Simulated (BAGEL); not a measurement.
# ROHF/6-31G(d) (density fitting with qzvpp-jkfit, spherical functions) run of BSiH4SO (SMILES [SiH3]O[B]S)

Aim: the vertical doublet–quartet gap of BSiH4SO at ROHF/6-31G* (density fitting with qzvpp-jkfit, spherical functions), from 2 runs. 

The results are computed with BAGEL 1.2.2.

1 further run of the same task is left out (set aside as unsound or not needed).

### Step 1. The structure to begin with

The species is BSiH4SO (8 atoms), meant as a doublet with charge 0. As SMILES, `[SiH3]O[B]S`. The coordinates come from a PBE0-D4/def2-TZVP relaxation. This is one conformer, not always the lowest.

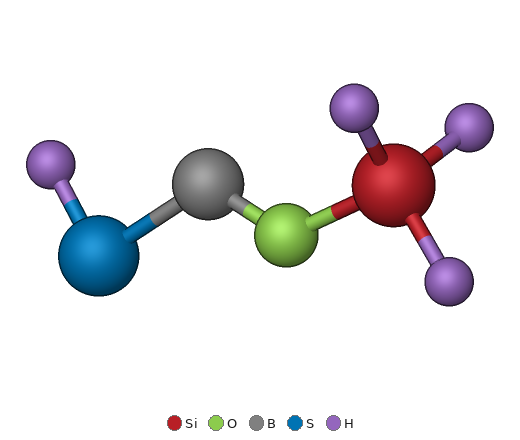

The structure, seen from a chosen angle (silicon red, oxygen green, boron grey, sulfur blue, hydrogen purple).

### Step 2. A single-point energy at ROHF/6-31G(d) (density fitting with qzvpp-jkfit, spherical functions)

input.json reads:

```json
{ "bagel": [

{
  "title": "molecule",
  "basis": "6-31gs.json",
  "df_basis": "qzvpp-jkfit",
  "angstrom": "true",
  "geometry": [
    { "atom": "Si", "xyz": [      -0.896700,       1.222300,       0.197300 ] },
    { "atom": "O", "xyz": [       0.326700,       0.229500,      -0.338300 ] },
    { "atom": "B", "xyz": [       0.609900,      -1.041700,      -0.050600 ] },
    { "atom": "S", "xyz": [       2.000400,      -1.927800,      -0.762700 ] },
    { "atom": "H", "xyz": [      -0.669300,       2.536800,      -0.442200 ] },
    { "atom": "H", "xyz": [      -0.830500,       1.341000,       1.673300 ] },
    { "atom": "H", "xyz": [      -2.205800,       0.661700,      -0.213900 ] },
    { "atom": "H", "xyz": [       1.757600,      -3.079000,      -0.118600 ] }
  ]
},

{
  "title": "rohf",
  "nopen": 1
},

{
  "title": "print",
  "file": "orbitals.molden",
  "orbitals": "true"
}

]}
```

The basis set 6-31G* is read from a file made from the Basis Set Exchange's data (not shown).

Run with:

```sh
BAGEL_NUM_THREADS=1 BAGEL input.json > input.out
```

Output:

```text
* using 1 threads per process

  ===============================================================
  ===============================================================

  *** Geometry ***

  { "atom" : "Si", "xyz" : [     -1.694517,      2.309812,      0.372843 ] },
  { "atom" : "O", "xyz" : [      0.617374,      0.433692,     -0.639294 ] },
  { "atom" : "B", "xyz" : [      1.152544,     -1.968528,     -0.095620 ] },
  { "atom" : "S", "xyz" : [      3.780208,     -3.643014,     -1.441294 ] },
  { "atom" : "H", "xyz" : [     -1.264794,      4.793857,     -0.835637 ] },
  { "atom" : "H", "xyz" : [     -1.569418,      2.534123,      3.162079 ] },
  { "atom" : "H", "xyz" : [     -4.168358,      1.250432,     -0.404212 ] },
  { "atom" : "H", "xyz" : [      3.321383,     -5.818467,     -0.224122 ] },

  Number of auxiliary basis functions:      480

  Since a DF basis is specified, we compute 2- and 3-index integrals:
    o Being stored without compression. Storage requirement is 0.020 GB

  Number of basis functions:       72
  Number of electrons      :       47

    * METHOD: MOLECULE                             0.23

  *** Open-shell HF ***

  === Nuclear Repulsion ===
   178.4876869732

      * DIIS with orbital gradients will be used.

  === ROHF iteration (6-31gs.json) ===
      0       -788.15506261          0.03989742           0.10
      1       -788.26979397          0.02971848           0.10
      2       -788.31395676          0.02006056           0.10
      3       -788.34984722          0.00169990           0.10
      4       -788.35124690          0.00053494           0.11
      5       -788.35155973          0.00019363           0.11
      6       -788.35162175          0.00003995           0.10
      7       -788.35164652          0.00001356           0.10
      8       -788.35165029          0.00000490           0.11
      9       -788.35165087          0.00000165           0.11
     10       -788.35165109          0.00000059           0.11
     11       -788.35165115          0.00000026           0.11
     12       -788.35165117          0.00000012           0.11
     13       -788.35165118          0.00000005           0.11
     14       -788.35165118          0.00000002           0.11
     15       -788.35165118          0.00000001           0.11
    * SCF iteration converged.

    * S^2 (ROHF) is 0.7500

    * Permanent dipole moment:
           (    0.612247,    -0.097288,    -0.429032) a.u.

    * METHOD: ROHF                                 1.86

    * METHOD: PRINT                                0.01

  ===============================================================
```

It took 2.2 s on 1 thread of Arm Neoverse V1, shared host; peak memory 0.1 GiB.

### Step 3. The quartet

hf.json reads:

```json
{ "bagel": [

{
  "title": "molecule",
  "basis": "6-31gs.json",
  "df_basis": "qzvpp-jkfit",
  "angstrom": true,
  "geometry": [
    { "atom": "Si", "xyz": [   -0.896700,    1.222300,    0.197300 ] },
    { "atom": "O", "xyz": [    0.326700,    0.229500,   -0.338300 ] },
    { "atom": "B", "xyz": [    0.609900,   -1.041700,   -0.050600 ] },
    { "atom": "S", "xyz": [    2.000400,   -1.927800,   -0.762700 ] },
    { "atom": "H", "xyz": [   -0.669300,    2.536800,   -0.442200 ] },
    { "atom": "H", "xyz": [   -0.830500,    1.341000,    1.673300 ] },
    { "atom": "H", "xyz": [   -2.205800,    0.661700,   -0.213900 ] },
    { "atom": "H", "xyz": [    1.757600,   -3.079000,   -0.118600 ] }
  ]
},
{ "title": "rohf", "nopen": 3 },
{ "title": "print", "file": "orbitals.molden", "orbitals": true }

]}
```

The basis set 6-31G* is read from a file made from the Basis Set Exchange's data (not shown).

Run with:

```sh
BAGEL_NUM_THREADS=1 BAGEL hf.json > hf.out
```

Output:

```text
* using 1 threads per process

  ===============================================================
  ===============================================================

  *** Geometry ***

  { "atom" : "Si", "xyz" : [     -1.694517,      2.309812,      0.372843 ] },
  { "atom" : "O", "xyz" : [      0.617374,      0.433692,     -0.639294 ] },
  { "atom" : "B", "xyz" : [      1.152544,     -1.968528,     -0.095620 ] },
  { "atom" : "S", "xyz" : [      3.780208,     -3.643014,     -1.441294 ] },
  { "atom" : "H", "xyz" : [     -1.264794,      4.793857,     -0.835637 ] },
  { "atom" : "H", "xyz" : [     -1.569418,      2.534123,      3.162079 ] },
  { "atom" : "H", "xyz" : [     -4.168358,      1.250432,     -0.404212 ] },
  { "atom" : "H", "xyz" : [      3.321383,     -5.818467,     -0.224122 ] },

  Number of auxiliary basis functions:      480

  Since a DF basis is specified, we compute 2- and 3-index integrals:
    o Being stored without compression. Storage requirement is 0.020 GB

  Number of basis functions:       72
  Number of electrons      :       47

    * METHOD: MOLECULE                             0.23

  *** Open-shell HF ***

  === Nuclear Repulsion ===
   178.4876869732

      * DIIS with orbital gradients will be used.

  === ROHF iteration (6-31gs.json) ===
      0       -787.88449532          0.04459117           0.11
      1       -788.03173714          0.03463508           0.10
      2       -788.09542343          0.02424040           0.10
      3       -788.15035532          0.00203240           0.10
      4       -788.15216770          0.00079701           0.10
      5       -788.15262778          0.00027801           0.10
      6       -788.15271703          0.00006927           0.10
      7       -788.15275284          0.00001986           0.10
      8       -788.15275845          0.00000668           0.11
      9       -788.15275925          0.00000249           0.11
     10       -788.15275946          0.00000116           0.10
     11       -788.15275954          0.00000069           0.10
     12       -788.15275954          0.00000045           0.10
     13       -788.15275955          0.00000032           0.10
     14       -788.15275955          0.00000022           0.10
     15       -788.15275955          0.00000013           0.10
     16       -788.15275955          0.00000007           0.10
     17       -788.15275955          0.00000004           0.10
     18       -788.15275955          0.00000002           0.11
     19       -788.15275955          0.00000001           0.11
     20       -788.15275955          0.00000001           0.11
    * SCF iteration converged.

    * S^2 (ROHF) is 3.7500

    * Permanent dipole moment:
           (   -0.904620,     1.113372,     0.249061) a.u.

    * METHOD: ROHF                                 2.35

    * METHOD: PRINT                                0.01

  ===============================================================
```

Wall time 2.7 s (1 thread of Arm Neoverse V1, shared host); peak memory 0.1 GiB.

### Step 4. Outcome

At ROHF/6-31G* (density fitting with qzvpp-jkfit, spherical functions):

| quantity | value |
| --- | --- |
| doublet: total energy | -788.35165 Eh |
| doublet: dipole moment | 1.92 D |
| doublet: ⟨S²⟩ | 0.750 |
| quartet: total energy | -788.15276 Eh |
| quartet: dipole moment | 3.70 D |
| quartet: ⟨S²⟩ | 3.750 |
| vertical energy of the quartet above the doublet | 5.412 eV |

What this shows: At this shape the quartet lies 5.41 eV (522 kJ/mol) above the doublet.
